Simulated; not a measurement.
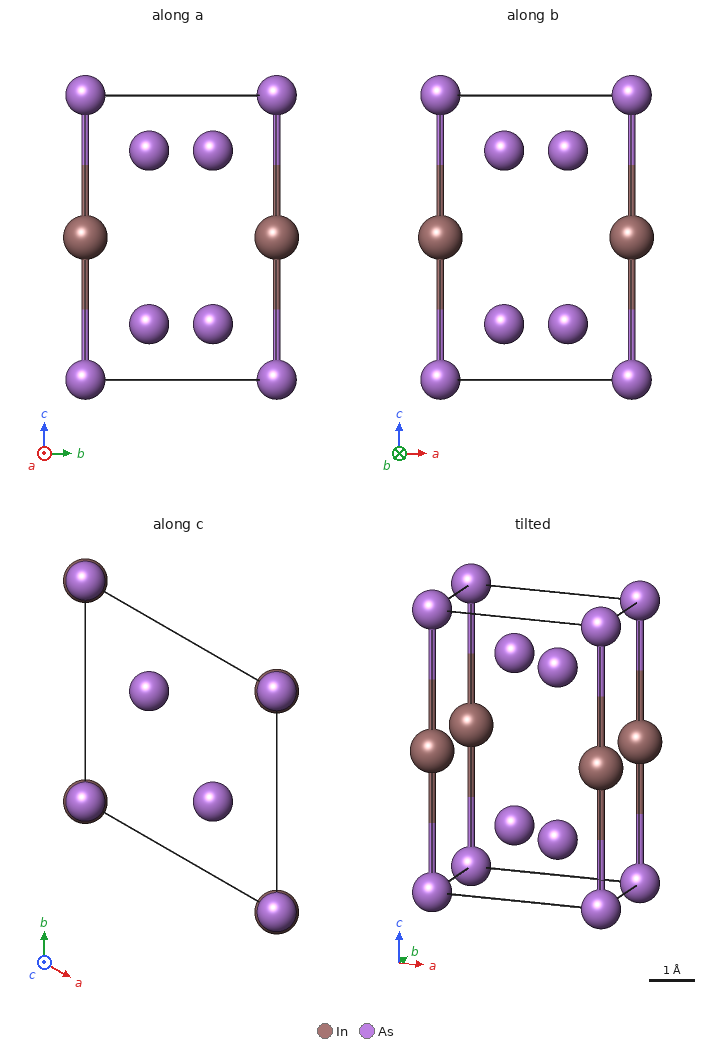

This ball-and-stick model is shown along the a axis, along the b axis, along the c axis and slightly off an axis. Atoms at the boundary of the conventional unit cell (the box) are drawn once for each face, edge or corner they touch.

Lattice parameters: a = 4.9521 Å, b = 4.9521 Å, c = 6.3785 Å, α = 90.000°, β = 90.000°, γ = 120.000°.

Question: Give the structure in the form of a CIF with its space group and independent sites, with free fractional coordinates to two decimals.

Answer:
```cif
data_structure
_symmetry_space_group_name_H-M 'P 6/m m m'
_symmetry_Int_Tables_number 191
_cell_length_a 4.9521
_cell_length_b 4.9521
_cell_length_c 6.3785
_cell_angle_alpha 90.000
_cell_angle_beta 90.000
_cell_angle_gamma 120.000
_cell_volume 135.46
loop_
_atom_site_label
_atom_site_type_symbol
_atom_site_symmetry_multiplicity
_atom_site_Wyckoff_symbol
_atom_site_fract_x
_atom_site_fract_y
_atom_site_fract_z
_atom_site_occupancy
In1 In 1 b 0.00 0.00 0.50 1
As1 As 4 h 0.3333 0.6667 0.80 1
As2 As 1 a 0.00 0.00 0.00 1
```

Provenance: a random cell made by a generator, so it need not be a real form of the compound. Earlier steps of the study, as a rule a relaxation of our own, may have changed the cell and positions, so they can lie some per cent off the listed ones. A calculation with the program used it as input.

Run time: the PBE single point behind this (12 atoms in its input) took 79 s (wall time) on one thread of Arm Neoverse N1, with a peak memory of 0.82 GiB. Launch command: `dft run input.yaml --threads 1 --pin off --max-ram 2560MiB --backend cpu --events-out ev --progress --plain --runs-dir out`. The host was shared, and the program was a development build.
